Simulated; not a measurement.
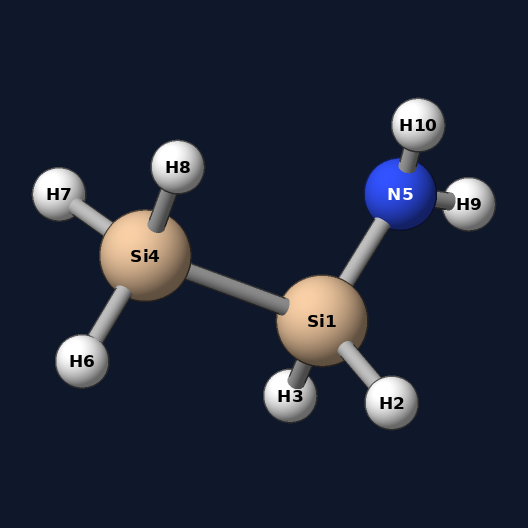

The questions are on Mulliken charges. The geometry was computed by an optimisation with PBE0-D4/def2-TZVP. Properties computed with RKS PBE0-D4/def2-TZVP.

List the Mulliken charges.

```tsv
atom	value (e)
Si1	0.26
H2	−0.05
H3	−0.03
Si4	0.01
N5	−0.63
H6	−0.01
H7	−0.01
H8	−0.02
H9	0.24
H10	0.24
```

Mulliken values depend strongly on the basis set and can even reverse the polarity of a bond.

The PBE0-D4/def2-TZVP vibrational analysis behind this (10 atoms in its input) needed 31 s of wall time on 8 threads of AMD EPYC 7R43. The host was shared, and the program was a development build.
